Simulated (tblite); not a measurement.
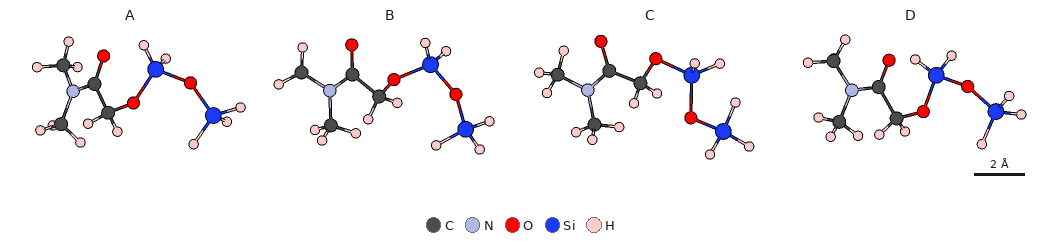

4 geometries from one relaxation of C4H13NO3Si2, in shuffled order. A ball-and-stick model, seen at a tilt.

These are results of tblite, GFN2-xTB geometry optimisation, gas phase, not measurements. 

Question: Put them in the order of the run, from the start to the converged end.

Answer: C, B, A, D. They are steps 0, 103, 166, 279, at +200.2 kJ/mol, +35.6 kJ/mol, +17.8 kJ/mol relative to the last. An O atom moves most after the best rigid fit: 2.17 Å. By element the largest moves are O 2.17 Å, H 1.78 Å, C 1.44 Å, Si 0.99 Å, N 0.18 Å. Some distances before and after: O–Si 4.271 → 2.404 Å, Si–Si 2.766 → 3.155 Å, O–Si 1.722 → 1.604 Å, O–Si 1.723 → 1.631 Å. Bond angles that change, for instance: Si–O–Si 106.9° → 154.4°, C–O–Si 107.4° → 127.3°, O–Si–O 111.2° → 99.9°. Among other motions, groups turn about C–O by about 175°, O–Si by about 175°, O–Si by about 160°. Over 279 geometry steps the energy falls by 200.2 kJ/mol. Cost: 5.3 s on 1 thread of Arm Neoverse N1, with other jobs on the host.
